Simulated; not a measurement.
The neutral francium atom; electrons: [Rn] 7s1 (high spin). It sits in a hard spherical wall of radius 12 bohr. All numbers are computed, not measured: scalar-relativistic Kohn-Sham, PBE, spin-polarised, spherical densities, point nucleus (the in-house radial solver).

Wanted: the radial probability densities P² of 7s up, 6p up and 6s up, each times its occupation.

6s up: outer maximum at 1.58 bohr, ⟨r⟩ = 1.76 bohr, 5 nodes, eigenvalue −28.3 eV; 6p up: outer maximum at 1.94 bohr, ⟨r⟩ = 2.27 bohr, 4 nodes, eigenvalue −12.1 eV; 7s up: outer maximum at 4.59 bohr, ⟨r⟩ = 5.22 bohr, 6 nodes, eigenvalue −2.25 eV.

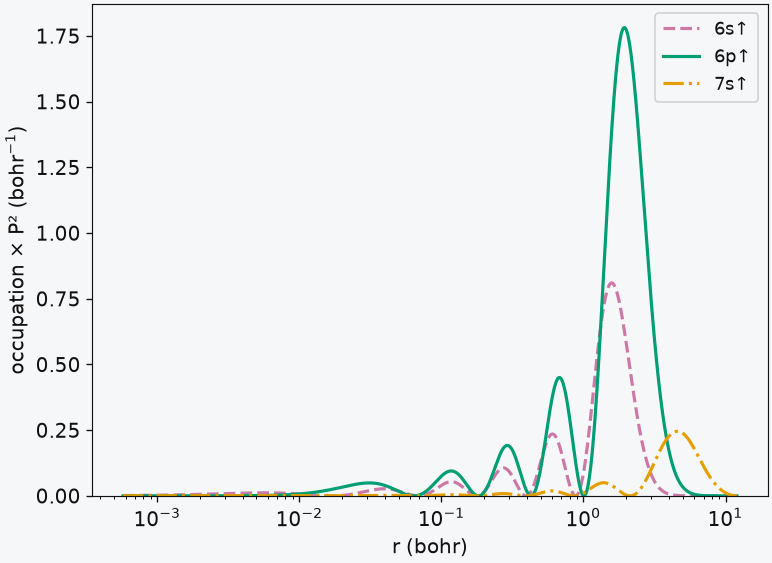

Time and hardware: the run behind this took 0.38 s (wall time) on one thread (processor not recorded).
